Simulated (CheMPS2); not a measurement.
**SiH3Cl (chlorosilane): DMRG/STO-3G**

Aim: the energy change on altering one bond length of SiH3Cl (chlorosilane) at DMRG/STO-3G, from 2 runs. 

The results are computed with CheMPS2 1.8.12.

1 further run of the same task is left out (set aside as unsound or not needed).

## (1) The structure to begin with

SiH3Cl has 5 atoms, charge 0, and is taken as a singlet. SMILES: `[SiH3]Cl`. The coordinates come from a PBE0-D4/def2-TZVP relaxation.

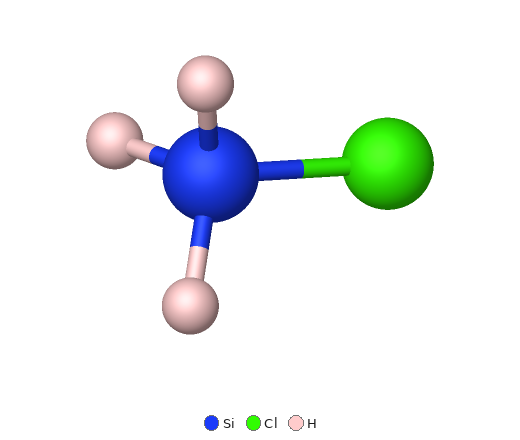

Viewed from a chosen angle; silicon blue, chlorine green, hydrogen pink.

## (2) A single-point energy at DMRG/STO-3G

Input file prepare.py:

```python
from pyscf import ao2mo, cc, dft, gto, mcscf, mp, scf
from pyscf.tools import fcidump

geom = """
Si    -0.112000     0.018600    -0.030900
Cl     1.838300    -0.513500     0.329900
H     -0.950900    -0.488300     1.079100
H     -0.534700    -0.585700    -1.314900
H     -0.190800     1.495400    -0.104700
"""
mol = gto.M(
    atom=geom,
    basis="sto-3g",
    verbose=3,
    max_memory=2000,
)
print("nao                     : %d" % (mol.nao))
mf = scf.RHF(mol)
mf.conv_tol = 1e-10
mf.max_cycle = 200
mf.kernel()
if not mf.converged:
    mf = mf.newton().run(mf.mo_coeff, mf.mo_occ)
print("E(SCF)                  : %.10f" % (mf.e_tot))
# single-reference ladder for comparison
ref = mf
pt = mp.MP2(ref, frozen=10).run()
mycc = cc.CCSD(ref, frozen=10)
mycc.max_cycle = 150
mycc.kernel()
print("E(MP2)                  : %.10f" % (pt.e_tot))
if mycc.converged:
    print(f"CCSD total energy       : {mycc.e_tot:.10f}")
    print(f"CCSD(T) total energy    : {mycc.e_tot + mycc.ccsd_t():.10f}")
    print(f"T1 diagnostic           : {mycc.get_t1_diagnostic():.4f}")
# a few density functionals on the same geometry and basis
ks = dft.RKS(mol, xc="r2scan").set(conv_tol=1e-9, verbose=3).run()
if ks.converged:
    print("E(r2SCAN)               : %.8f" % (ks.e_tot))
ks = dft.RKS(mol, xc="bhandhlyp").set(conv_tol=1e-9, verbose=3).run()
if ks.converged:
    print("E(BHLYP)                : %.8f" % (ks.e_tot))
ks = dft.RKS(mol, xc="m06l").set(conv_tol=1e-9, verbose=3).run()
if ks.converged:
    print("E(M06-L)                : %.8f" % (ks.e_tot))
ks = dft.RKS(mol, xc="hse06").set(conv_tol=1e-9, verbose=3).run()
if ks.converged:
    print("E(HSE06)                : %.8f" % (ks.e_tot))
ks = dft.RKS(mol, xc="tpssh").set(conv_tol=1e-9, verbose=3).run()
if ks.converged:
    print("E(TPSSh)                : %.8f" % (ks.e_tot))
# rotate to MP2 natural orbitals
occ_no, mo = mcscf.addons.make_natural_orbitals(mp.MP2(mf, frozen=10).run())
mf.mo_coeff = mo
# FCIDUMP for the DMRG program
cas = mcscf.CASCI(mf, 11, 14)
h1, ecore = cas.get_h1eff()
fcidump.from_integrals("FCIDUMP", h1, cas.get_h2eff(), 11, 14, nuc=ecore, ms=0)
# FCI check
ci = mcscf.CASCI(mf, 11, (7, 7))
ci.fix_spin_(ss=0)
ci.fcisolver.conv_tol = 1e-10
ci.fcisolver.max_cycle = 200
ci.kernel()
print("FCI energy              : %.10f" % (ci.e_tot))
```

Input file chemps2.input:

```
FCIDUMP = FCIDUMP
GROUP = 0
MULTIPLICITY = 1
NELECTRONS = 14
IRREP = 0
EXCITATION = 0
SWEEP_STATES = 50, 100, 100
SWEEP_ENERGY_CONV = 1e-04, 1e-04, 1e-06
SWEEP_MAX_SWEEPS = 4, 3, 6
SWEEP_NOISE_PREFAC = 0.05, 0.005, 0.0
SWEEP_DVDSON_RTOL = 3e-04, 3e-04, 3e-05
NOCC = 0
NACT = 11
NVIR = 0
MOLCAS_FIEDLER = TRUE
PRINT_CORR = TRUE
TMP_FOLDER = .
```

Command:

```
$ python prepare.py && chemps2 --file=chemps2.input
```

Log:

```text
$ python prepare.py
[... 11 lines left out ...]
converged SCF energy = -743.130511982098
[... 7 lines left out ...]
converged SCF energy = -743.206821411033
[... 87 lines left out ...]
***     Minimum energy           = -742.038833260472
[... 14 lines left out ...]
***     Minimum energy           = -742.038858376886
[... 15 lines left out ...]
***     Maximum discarded weight = 2.82966603043871e-07
[... 20 lines left out ...]
***     Minimum energy           = -742.038876396412
[... 15 lines left out ...]
***     Maximum discarded weight during the last sweep     = 5.65829872054243e-07
[... 89 lines left out ...]
   Columns 9 to 11

    0.000008    0.000008    0.000037
    0.000926    0.000054    0.000277
    0.000060    0.000932    0.000277
[... 7 lines of this table left out ...]
    0.001504    0.001505   -0.000034

--------------------------------------------------------
Two-orbital mutual information = 0.5 * ( s1(i) + s1(j) - s2(i,j) ) * ( 1 - delta(i,j) )
Hamiltonian index order is used!

   Columns 1 to 8

    0           0.000077    0.000077    0.000211    0.000266    0.000008    0.000009    0.000269
    0.000077    0           0.000116    0.000607    0.001084    0.000034    0.000114    0.000528
    0.000077    0.000116    0           0.000607    0.001084    0.000169    0.000034    0.000528
[... 7 lines of this table left out ...]
    0.000750    0.001534    0.001535    0.012074    0.030181    0.001903    0.001900    0.011178

   Columns 9 to 11

    0.000012    0.000012    0.000750
    0.002704    0.000075    0.001534
    0.000086    0.002719    0.001535
[... 7 lines of this table left out ...]
    0.002722    0.002707    0

--------------------------------------------------------
```

Run time: 22 s. Hardware: 1 thread of AMD EPYC 7R43 (Zen 3), shared host; peak memory 0.2 GiB.

## (3) The distorted shape: a single-point energy at DMRG/STO-3G

Input file prepare.py:

```python
import numpy as np
from pyscf import ao2mo, cc, dft, gto, lo, mcscf, mp, scf
from pyscf.tools import fcidump

geom = """
Si    -0.017442    -1.753530     0.057658
Cl     1.932858    -2.285630     0.418458
H     -0.856342    -2.260430     1.167658
H     -0.440142    -2.357830    -1.226342
H     -0.190800     1.495400    -0.104700
"""
mol = gto.M(
    atom=geom,
    basis="sto-3g",
    verbose=3,
    max_memory=2000,
)
print("nao: %d" % (mol.nao))
mf = scf.RHF(mol)
mf.conv_tol = 1e-10
mf.max_cycle = 200
mf.kernel()
if not mf.converged:
    mf = mf.newton().run(mf.mo_coeff, mf.mo_occ)
print(f"E(HF): {mf.e_tot:.10f}")
ref = mf
pt = mp.MP2(ref, frozen=10).run()
mycc = cc.CCSD(ref, frozen=10)
mycc.max_cycle = 150
mycc.kernel()
print("MP2 total energy: %.10f" % (pt.e_tot))
if mycc.converged:
    print(f"E(CCSD): {mycc.e_tot:.10f}")
    print("E(CCSD(T)): %.10f" % (mycc.e_tot + mycc.ccsd_t()))
    print(f"T1 diagnostic: {mycc.get_t1_diagnostic():.4f}")
ks = dft.RKS(mol, xc="r2scan").set(conv_tol=1e-9, verbose=3).run()
if ks.converged:
    print("E(r2SCAN): %.8f" % (ks.e_tot))
ks = dft.RKS(mol, xc="bhandhlyp").set(conv_tol=1e-9, verbose=3).run()
if ks.converged:
    print(f"E(BHLYP): {ks.e_tot:.8f}")
ks = dft.RKS(mol, xc="m06l").set(conv_tol=1e-9, verbose=3).run()
if ks.converged:
    print(f"E(M06-L): {ks.e_tot:.8f}")
ks = dft.RKS(mol, xc="hse06").set(conv_tol=1e-9, verbose=3).run()
if ks.converged:
    print("E(HSE06): %.8f" % (ks.e_tot))
ks = dft.RKS(mol, xc="tpssh").set(conv_tol=1e-9, verbose=3).run()
if ks.converged:
    print(f"E(TPSSh): {ks.e_tot:.8f}")
mo = mf.mo_coeff.copy()
for a, b in ((10, 17), (17, 21)):
    if b - a > 1:
        mo[:, a:b] = lo.Boys(mol, mo[:, a:b]).kernel()
mf.mo_coeff = mo
cas = mcscf.CASCI(mf, 11, 14)
h1, ecore = cas.get_h1eff()
fcidump.from_integrals("FCIDUMP", h1, cas.get_h2eff(), 11, 14, nuc=ecore, ms=0)
ci = mcscf.CASCI(mf, 11, (7, 7))
ci.fix_spin_(ss=0)
ci.fcisolver.conv_tol = 1e-10
ci.fcisolver.max_cycle = 200
ci.kernel()
print("E(FCI): %.10f" % (ci.e_tot))
```

Input file chemps2.input:

```
FCIDUMP = FCIDUMP
GROUP = 0
MULTIPLICITY = 1
NELECTRONS = 14
IRREP = 0
EXCITATION = 0
SWEEP_STATES = 25, 50, 100, 100
SWEEP_ENERGY_CONV = 1e-04, 1e-04, 1e-04, 1e-06
SWEEP_MAX_SWEEPS = 2, 3, 4, 6
SWEEP_NOISE_PREFAC = 0.05, 0.05, 0.005, 0.0
SWEEP_DVDSON_RTOL = 3e-04, 3e-04, 3e-04, 3e-05
NOCC = 0
NACT = 11
NVIR = 0
MOLCAS_FIEDLER = TRUE
PRINT_CORR = TRUE
TMP_FOLDER = .
```

Command:

```
$ python prepare.py && chemps2 --file=chemps2.input
```

Log:

```text
$ python prepare.py
nao: 21
converged SCF energy = -741.638091827681
E(HF): -741.6380918277
E(RMP2) = -741.780728746138  E_corr = -0.142636918457627
E(SCS-RMP2) = -741.805374636276  E_corr = -0.167282808595709
E(CCSD) = -741.8574431396362  E_corr = -0.219351311955597
MP2 total energy: -741.7807287461
E(CCSD): -741.8574431396
CCSD(T) correction = -0.00664434165878658
E(CCSD(T)): -741.8640874813
T1 diagnostic: 0.0210
converged SCF energy = -742.889521708574
E(r2SCAN): -742.88952171
converged SCF energy = -742.899901776393
E(BHLYP): -742.89990178
converged SCF energy = -742.924566229767
E(M06-L): -742.92456623
converged SCF energy = -742.682317924982
E(HSE06): -742.68231792
converged SCF energy = -742.960213921364
E(TPSSh): -742.96021392
CASCI E = -741.863588014531  E(CI) = -34.4278057071322  S^2 = 0.0000000
E(FCI): -741.8635880145

$ chemps2 --file=chemps2.input

[... 80 lines left out ...]
***     Maximum discarded weight = 0.000252534548409235
[... 14 lines left out ...]
***     Maximum discarded weight = 0.000234574461337974
[... 20 lines left out ...]
***     Minimum energy           = -741.863512987132
[... 14 lines left out ...]
***     Minimum energy           = -741.863560587245
[... 15 lines left out ...]
***     Maximum discarded weight = 9.58506991098576e-07
[... 20 lines left out ...]
***     Minimum energy           = -741.863587495548
[... 15 lines left out ...]
***     Maximum discarded weight during the last sweep     = 1.75187171751249e-06
[... 89 lines left out ...]
   Columns 9 to 11

    0.002972    0.000574    0.000650
    0.000722    0.001188    0.000843
    0.000722    0.001188    0.000843
[... 7 lines of this table left out ...]
    0.001474    0.009757   -0.000103

--------------------------------------------------------
Two-orbital mutual information = 0.5 * ( s1(i) + s1(j) - s2(i,j) ) * ( 1 - delta(i,j) )
Hamiltonian index order is used!

   Columns 1 to 8

    0           0.001815    0.001983    0.002861    0.003167    0.002646    0.010976    0.005496
    0.001815    0           0.004310    0.000908    0.000807    0.000559    0.021570    0.006007
    0.001983    0.004310    0           0.000773    0.000765    0.000834    0.021347    0.006264
[... 7 lines of this table left out ...]
    0.001519    0.022396    0.022388    0.000924    0.000086    0.000919    0.001805    0.002644

   Columns 9 to 11

    0.036042    0.001112    0.001519
    0.002749    0.028485    0.022396
    0.002748    0.028455    0.022388
[... 7 lines of this table left out ...]
    0.002499    0.028643    0

--------------------------------------------------------
```

Wall time 47 s (1 thread of AMD EPYC 7R43 (Zen 3), shared host); peak memory 0.19 GiB.

## (4) Summary of results

Level: DMRG/STO-3G, 10 core orbitals frozen.

```
                                                          quantity          value
                                  run 1, DMRG/STO-3G: total energy  -742.03888 Eh
                run 1, DMRG/STO-3G: T1 diagnostic of the CCSD step          0.005
                                     distorted shape: total energy  -741.86359 Eh
                   distorted shape: T1 diagnostic of the CCSD step          0.021
energy change with the Si1–H5 bond stretched from 1.481 to 3.258 Å       4.770 eV
```

**Reading.** With the Si1–H5 bond stretched from 1.481 to 3.258 Å the energy rises by 4.77 eV (110 kcal/mol). The first shape isn't relaxed at this level, so the change isn't measured from a minimum. The minimal basis adds a large error of its own. The T1 diagnostic (distorted shape) of 0.021 is above the customary mark for such species, so a single reference may not serve.
